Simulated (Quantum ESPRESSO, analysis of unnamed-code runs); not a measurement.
## BN (F-43m):H_i (10-fold void) (0), modes by finite differences (Quantum ESPRESSO)

Aim: the highest vibrational modes at H_i (10-fold void) in BN (F-43m), charge 0, from forces under small displacements. Model: a cell of 128 host atoms with 1 H put in.

Calculated with Quantum ESPRESSO 7.5; Quantum ESPRESSO plane-wave DFT, PBE, GBRV 1.5 PBE potentials; relaxation and finite-displacement force constants of a defect supercell.

## Step 1: Starting point

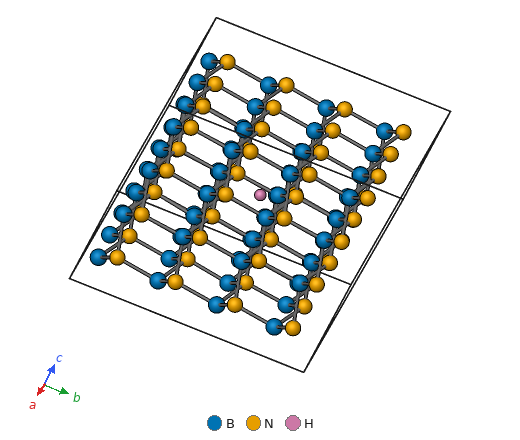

Start, viewed from a free direction; boron blue, nitrogen orange, hydrogen pink.

The cell holds 129 atoms: 64 B, 64 N and 1 H. Cell: a = 10.251 Å, b = 10.251 Å, c = 10.251 Å, α = 60.0°, β = 60.0°, γ = 60.0°. It derives from BN. Nearest the centre at fractional (0.188, 0.688, 0.688): H129 at 0.03 Å, B55 at 1.55 Å, B31 at 1.57 Å, B61 at 1.58 Å, B63 at 1.59 Å, N56 at 1.79 Å, N30 at 1.79 Å, N62 at 1.81 Å.

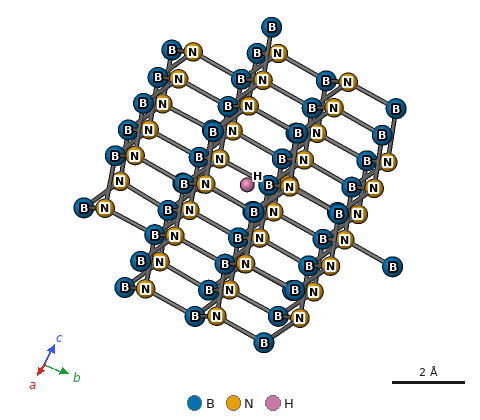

The atoms within 5 Å of the centre.

The host's cell was relaxed beforehand at this level; the supercell's shortest repeat is 10.3 Å, and it is sampled at the zone centre.

## Step 2: Relaxation

Harmonic modes want a structure without forces; the start is slightly displaced and has no symmetry.

pw.in

```
&CONTROL
  calculation = 'relax'
  prefix = 'pwscf'
  outdir = './tmp'
  pseudo_dir = './pseudo'
  tprnfor = .true.
  disk_io = 'low'
  nstep = 90
  forc_conv_thr = 0.00047
  etot_conv_thr = 0.0001
/
&SYSTEM
  ibrav = 0
  nat = 129
  ntyp = 3
  ecutwfc = 45
  ecutrho = 360
  nbnd = 265
  occupations = 'smearing'
  smearing = 'fd'
  degauss = 0.00073499
  nspin = 2
  starting_magnetization(1) = 0.1667
  starting_magnetization(2) = 0.1
  starting_magnetization(3) = 0.5
  tot_magnetization = 1
  nosym = .true.
/
&ELECTRONS
  conv_thr = 1d-07
  electron_maxstep = 100
  mixing_beta = 0.3
/
&IONS
  ion_dynamics = 'bfgs'
/
ATOMIC_SPECIES
B     10.8100 b_pbe_v1.4.uspp.F.UPF
N     14.0070 n_pbe_v1.2.uspp.F.UPF
H      1.0080 h_pbe_v1.4.uspp.F.UPF
CELL_PARAMETERS angstrom
   0.0000000000    7.2487577821    7.2487577821
   7.2487577821    0.0000000000    7.2487577821
   7.2487577821    7.2487577821    0.0000000000
ATOMIC_POSITIONS crystal
B      0.0000241878   -0.0005914668    0.0005940123
N      0.0619250130    0.0610229528    0.0621341276
[... 2 atom lines left out ...]
B     -0.0011020517    0.0010415203    0.4991766155
N      0.0599163158    0.0641367308    0.5623020741
B     -0.0012726836   -0.0025384557    0.7486042173
[... 9 atom lines left out ...]
B      0.0035221345    0.4980552248    0.0006173676
N      0.0644146329    0.5617787224    0.0607395650
[... 3 atom lines left out ...]
N      0.0629259664    0.5616680413    0.5608752732
B     -0.0011144009    0.4983755983    0.7534842318
N      0.0619300327    0.5589470131    0.8144086175
B      0.0016791476    0.7509220187   -0.0018804654
[... 3 atom lines left out ...]
B     -0.0009604794    0.7509366378    0.4986551179
N      0.0648412261    0.8115102230    0.5625718655
B      0.0003648781    0.7489318230    0.7510182161
N      0.0620094226    0.8141977822    0.8129794040
[... 2 atom lines left out ...]
B      0.2512922704   -0.0030133718    0.2533528496
[... 1 atom line left out ...]
B      0.2506962628    0.0007573579    0.4988776015
[... 9 atom lines left out ...]
B      0.2502931206    0.2519802070    0.7476889771
N      0.3121879518    0.3111704640    0.8127061188
B      0.2506264010    0.5019748777   -0.0032704234
[... 3 atom lines left out ...]
B      0.2523029321    0.5011198423    0.4960274454
N      0.3124528875    0.5632451486    0.5603658550
B      0.2468237816    0.5027447199    0.7501673767
N      0.3120923023    0.5644284963    0.8092635847
[... 3 atom lines left out ...]
N      0.3132915094    0.8116385674    0.3123120706
B      0.2505827897    0.7507210529    0.4983660765
N      0.3126786294    0.8123673541    0.5620079852
B      0.2498826726    0.7509090498    0.7515255224
N      0.3126356777    0.8143292037    0.8095045867
[... 14 atom lines left out ...]
B      0.4973822608    0.2544550934    0.7497356129
[... 5 atom lines left out ...]
B      0.4974557858    0.5001178418    0.5026417204
N      0.5648061949    0.5605199851    0.5625334058
B      0.4999347535    0.5001447089    0.7499546169
[... 5 atom lines left out ...]
B      0.4971631303    0.7533550234    0.4974285786
[... 27 atom lines left out ...]
B      0.7520272375    0.7491977426    0.0018442032
[... 6 atom lines left out ...]
N      0.8126210147    0.8099973768    0.8126197615
H      0.1885711779    0.6886735196    0.6886277863
K_POINTS gamma
```

Run with:

```
OMP_NUM_THREADS=1 mpirun -n 4 pw.x -in pw.in > pw.out
```

Log:

```text
[shortened: banners, details of potentials and solvers, and blank lines are left out]
     gamma-point specific algorithms are used
     one sub-group per band group will be used
     scalapack distributed-memory algorithm (size of sub-group:  2*  2 procs)
     bravais-lattice index     =            0
     lattice parameter (alat)  =      19.3721  a.u.
     unit-cell volume          =    5140.6420 (a.u.)^3
     number of atoms/cell      =          129
     number of atomic types    =            3
     number of electrons       =       513.00 (up: 257.00, down: 256.00)
     number of Kohn-Sham states=          265
     kinetic-energy cutoff     =      45.0000  Ry
     charge density cutoff     =     360.0000  Ry
     scf convergence threshold =      1.0E-07
     mixing beta               =       0.3000
     number of iterations used =            8  plain     mixing
     energy convergence thresh.=      1.0E-04
     force convergence thresh. =      4.7E-04
     Exchange-correlation=  SLA  PW   PBX  PBC
                           (   1   4   3   4   0   0   0)
     nstep                     =           90
     crystal axes: (cart. coord. in units of alat)
               a(1) = (   0.000000   0.707107   0.707107 )
               a(2) = (   0.707107   0.000000   0.707107 )
               a(3) = (   0.707107   0.707107   0.000000 )
     PseudoPot. # 1 for B  read from file:
     b_pbe_v1.4.uspp.F.UPF
     Pseudo is Ultrasoft + core correction, Zval =  3.0
     PseudoPot. # 2 for N  read from file:
     n_pbe_v1.2.uspp.F.UPF
     Pseudo is Ultrasoft + core correction, Zval =  5.0
     PseudoPot. # 3 for H  read from file:
     h_pbe_v1.4.uspp.F.UPF
     Pseudo is Ultrasoft, Zval =  1.0
     atomic species   valence    mass     pseudopotential
     B                 3.00    10.81000     B ( 1.00)
     N                 5.00    14.00700     N ( 1.00)
     H                 1.00     1.00800     H ( 1.00)
     Starting magnetic structure
     atomic species   magnetization
     B               0.167
     N               0.100
     H               0.500
     No symmetry found
     site n.     atom                  positions (alat units)
         1        B      tau(   1) = (   0.0000018   0.0004371  -0.0004011  )
         2        N      tau(   2) = (   0.0870852   0.0877231   0.0869373  )
         3        B      tau(   3) = (   0.1768647   0.1787377  -0.0007202  )
         4        N      tau(   4) = (   0.2642571   0.2658818   0.0889106  )
[...]
number of k points=     1  Fermi-Dirac smearing, width (Ry)=  0.0007
                       cart. coord. in units 2pi/alat
        k(    1) = (   0.0000000   0.0000000   0.0000000), wk =   1.0000000
     Dense  grid:   296526 G-vectors     FFT dimensions: ( 120, 120, 120)
     Smooth grid:   105016 G-vectors     FFT dimensions: (  90,  90,  90)
     Generating pointlists ...
     new r_m :   0.0611 (alat units)  1.1835 (a.u.) for type    1
     new r_m :   0.0611 (alat units)  1.1835 (a.u.) for type    2
     new r_m :   0.0626 (alat units)  1.2135 (a.u.) for type    3
     starting charge     512.9814, renormalised to     513.0000
     Self-consistent Calculation
     iteration #  1     ecut=    45.00 Ry     beta= 0.30
     total energy              =   -1708.58826957 Ry
     estimated scf accuracy    <      14.92601184 Ry
     total magnetization       =     1.00 Bohr mag/cell
     absolute magnetization    =     1.77 Bohr mag/cell
     iteration #  2     ecut=    45.00 Ry     beta= 0.30
     total energy              =   -1709.22556115 Ry
     estimated scf accuracy    <       2.80313237 Ry
     total magnetization       =     1.00 Bohr mag/cell
[...]
[... 62 further cycles ...]
[...]
iteration #  5     ecut=    45.00 Ry     beta= 0.30
     total energy              =   -1709.90593130 Ry
     estimated scf accuracy    <          2.7E-09 Ry
     total magnetization       =     1.00 Bohr mag/cell
     absolute magnetization    =     1.08 Bohr mag/cell
     iteration #  6     ecut=    45.00 Ry     beta= 0.30
     Magnetic moment per site  (integrated on atomic sphere of radius R)
     atom   1 (R=0.061)  charge=  0.9546  magn=  0.0001
     atom   2 (R=0.061)  charge=  3.0837  magn=  0.0001
     atom   3 (R=0.061)  charge=  0.9546  magn=  0.0001
     atom   4 (R=0.061)  charge=  3.0849  magn=  0.0003
[...]
End of self-consistent calculation
 ------ SPIN UP ------------
          k = 0.0000 0.0000 0.0000 ( 13115 PWs)   bands (ev):
    -9.0871  -7.7691  -7.6029  -7.6028  -7.6027  -7.5848  -7.5846  -7.5844
    -7.5802  -7.1822  -7.1208  -7.1207  -7.1023  -7.1021  -7.1020  -5.5196
    -5.4486  -5.4485  -5.4424  -5.4422  -5.4421  -5.4223  -5.4221  -5.4219
    -5.4066  -5.4063  -5.4062  -4.8815  -4.8814  -4.8814  -4.8544  -4.5275
[...]
17.8302
 ------ SPIN DOWN ----------
          k = 0.0000 0.0000 0.0000 ( 13115 PWs)   bands (ev):
    -9.0679  -7.6741  -7.5913  -7.5913  -7.5911  -7.5818  -7.5816  -7.5815
    -7.5782  -7.1512  -7.1131  -7.1129  -7.0959  -7.0957  -7.0956  -5.4714
    -5.4365  -5.4364  -5.4250  -5.4248  -5.4247  -5.4201  -5.4200  -5.4198
    -5.4018  -5.4016  -5.4014  -4.8714  -4.8714  -4.8714  -4.8490  -4.4818
[...]
17.8415
     the spin up/dw Fermi energies are    14.5504   12.8549 ev
!    total energy              =   -1709.90593130 Ry
     estimated scf accuracy    <          2.2E-10 Ry
     smearing contrib. (-TS)   =       0.00000000 Ry
     internal energy E=F+TS    =   -1709.90593130 Ry
     The total energy is F=E-TS. E is the sum of the following terms:
     one-electron contribution =     289.90033624 Ry
     hartree contribution      =     232.30881676 Ry
     xc contribution           =    -547.90729247 Ry
     ewald contribution        =   -1684.20779184 Ry
     total magnetization       =     1.00 Bohr mag/cell
     absolute magnetization    =     1.08 Bohr mag/cell
     convergence has been achieved in   6 iterations
     Forces acting on atoms (cartesian axes, Ry/au):
     atom    1 type  1   force =     0.00001012   -0.00015651   -0.00000264
     atom    2 type  2   force =    -0.00002125   -0.00011811    0.00004171
     atom    3 type  1   force =    -0.00003384   -0.00016008    0.00012158
     atom    4 type  2   force =    -0.00006032    0.00002371    0.00002095
[...]
Total force =     0.002018     Total SCF correction =     0.000027
     Energy error            =      1.0E-05 Ry
     Gradient error          =      4.9E-04 Ry/Bohr
     number of scf cycles    =  10
     number of bfgs steps    =   9
     energy             old  =   -1709.9059212266 Ry
     energy             new  =   -1709.9059313040 Ry
     CASE: energy            _new < energy            _old
     new trust radius        =       0.0028588560 bohr
     new conv_thr            =       0.0000000010 Ry
ATOMIC_POSITIONS (crystal)
B                0.0000060064       -0.0000815221       -0.0001439039
N                0.0625171176        0.0623776872        0.0622998439
B               -0.0000112929       -0.0000702666        0.2497297732
N                0.0624804153        0.0627330875        0.3119691794
[...]
Generating pointlists ...
     Self-consistent Calculation
     iteration #  1     ecut=    45.00 Ry     beta= 0.30
     total energy              =   -1709.90593684 Ry
     estimated scf accuracy    <       0.00000172 Ry
     total magnetization       =     1.00 Bohr mag/cell
     absolute magnetization    =     1.08 Bohr mag/cell
     iteration #  2     ecut=    45.00 Ry     beta= 0.30
     total energy              =   -1709.90593673 Ry
     estimated scf accuracy    <       0.00000063 Ry
     total magnetization       =     1.00 Bohr mag/cell
[...]
iteration #  5     ecut=    45.00 Ry     beta= 0.30
     total energy              =   -1709.90593681 Ry
     estimated scf accuracy    <          1.6E-09 Ry
     total magnetization       =     1.00 Bohr mag/cell
     absolute magnetization    =     1.08 Bohr mag/cell
     iteration #  6     ecut=    45.00 Ry     beta= 0.30
     Magnetic moment per site  (integrated on atomic sphere of radius R)
     atom   1 (R=0.061)  charge=  0.9546  magn=  0.0001
     atom   2 (R=0.061)  charge=  3.0837  magn=  0.0001
     atom   3 (R=0.061)  charge=  0.9546  magn=  0.0001
     atom   4 (R=0.061)  charge=  3.0849  magn=  0.0003
[...]
End of self-consistent calculation
 ------ SPIN UP ------------
          k = 0.0000 0.0000 0.0000 ( 13115 PWs)   bands (ev):
    -9.0871  -7.7686  -7.6030  -7.6029  -7.6028  -7.5848  -7.5847  -7.5847
    -7.5800  -7.1817  -7.1210  -7.1210  -7.1023  -7.1021  -7.1020  -5.5193
    -5.4487  -5.4486  -5.4420  -5.4419  -5.4418  -5.4225  -5.4224  -5.4224
    -5.4065  -5.4063  -5.4062  -4.8815  -4.8814  -4.8814  -4.8544  -4.5273
[...]
17.8300
 ------ SPIN DOWN ----------
          k = 0.0000 0.0000 0.0000 ( 13115 PWs)   bands (ev):
    -9.0678  -7.6736  -7.5914  -7.5913  -7.5912  -7.5819  -7.5818  -7.5817
    -7.5780  -7.1507  -7.1133  -7.1132  -7.0959  -7.0957  -7.0956  -5.4711
    -5.4367  -5.4366  -5.4246  -5.4246  -5.4244  -5.4204  -5.4203  -5.4202
    -5.4017  -5.4016  -5.4014  -4.8714  -4.8714  -4.8714  -4.8489  -4.4816
[...]
17.8413
     the spin up/dw Fermi energies are    14.5502   12.8547 ev
!    total energy              =   -1709.90593682 Ry
     estimated scf accuracy    <          1.1E-10 Ry
     smearing contrib. (-TS)   =       0.00000000 Ry
     internal energy E=F+TS    =   -1709.90593682 Ry
     The total energy is F=E-TS. E is the sum of the following terms:
     one-electron contribution =     289.90064394 Ry
     hartree contribution      =     232.30868760 Ry
     xc contribution           =    -547.90728047 Ry
     ewald contribution        =   -1684.20798788 Ry
     total magnetization       =     1.00 Bohr mag/cell
     absolute magnetization    =     1.08 Bohr mag/cell
     convergence has been achieved in   6 iterations
     Forces acting on atoms (cartesian axes, Ry/au):
     atom    1 type  1   force =     0.00010319   -0.00009941   -0.00001609
     atom    2 type  2   force =     0.00002626   -0.00002278   -0.00000792
     atom    3 type  1   force =    -0.00000892   -0.00012035    0.00002403
     atom    4 type  2   force =     0.00000089   -0.00004408   -0.00005842
[...]
Total force =     0.001405     Total SCF correction =     0.000022
     Energy error            =      5.5E-06 Ry
     Gradient error          =      3.2E-04 Ry/Bohr
     bfgs converged in  11 scf cycles and  10 bfgs steps
     (criteria: energy <  1.0E-04 Ry, force <  4.7E-04 Ry/Bohr)
     End of BFGS Geometry Optimization
     Final energy             =   -1709.9059368155 Ry
Begin final coordinates
ATOMIC_POSITIONS (crystal)
B                0.0000060064       -0.0000815221       -0.0001439039
N                0.0625171176        0.0623776872        0.0622998439
B               -0.0000112929       -0.0000702666        0.2497297732
N                0.0624804153        0.0627330875        0.3119691794
[...]
End final coordinates
   JOB DONE.
```

It took 15 min on 4 MPI ranks of Arm Neoverse V1, shared host; peak memory 1.9 GiB.

The steps of the relaxation:

| step | energy less that of the first step (eV) |
| --- | --- |
| 0 | 0.0000 |
| 1 | -1.1770 |
| 2 | -1.3007 |
| 3 | -1.3316 |
| 4 | -1.3421 |
| 5 | -1.3446 |
| 6 | -1.3459 |
| 7 | -1.3465 |
| 8 | -1.3467 |
| 9 | -1.3469 |
| 10 | -1.3470 |

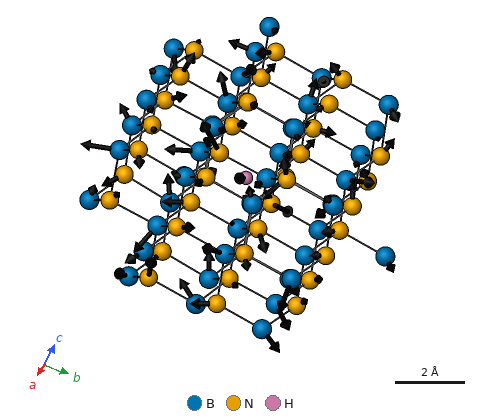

Displacements in the relaxation near the centre, exaggerated; the longest in the cell stands for 0.06 Å.

The atoms that moved most (Å):

| atom | dx | dy | dz | length |
| --- | --- | --- | --- | --- |
| N56 | 0.007 | 0.059 | -0.012 | 0.061 |
| N84 | 0.025 | 0.048 | 0.009 | 0.054 |
| N30 | 0.005 | -0.053 | -0.010 | 0.054 |
| B7 | 0.037 | 0.016 | 0.029 | 0.050 |
| B79 | -0.035 | 0.022 | -0.014 | 0.043 |
| B69 | -0.030 | -0.024 | 0.017 | 0.042 |
| B93 | -0.011 | 0.040 | 0.007 | 0.042 |
| B43 | 0.030 | -0.015 | 0.025 | 0.041 |

First to last step the energy falls by 1.347 eV; the largest move, 0.06 Å, is that of N56.

(Part 1 of 2 ends here.)

[Logs are printed without paths, hosts, clocks, repeated set-up lines and the standing remarks that a program may print on its own settings, such as how far it seeks lower states.]

[Hosts, paths, dates, database ids (printed as entryN), source tags and the programs' standing remarks are cut or masked in the printed files.]
